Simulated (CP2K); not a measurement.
# Ozone: bond lengths and angles

Ozone (O₂), its geometry optimised with PBE in CP2K.

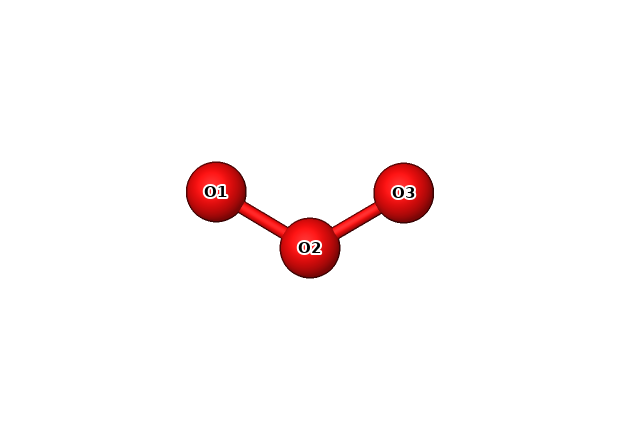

| bond | length (Å) |
| --- | --- |
| O1–O2 | 1.286 |
| O2–O3 | 1.286 |

| angle | degrees |
| --- | --- |
| O1–O2–O3 | 118.7 |

Cost of the run (CP2K, relaxation, PBE, O3, 3 atoms, basis TZV2P-MOLOPT): 64 s of wall time on 2 threads of Arm Neoverse V2, shared host.
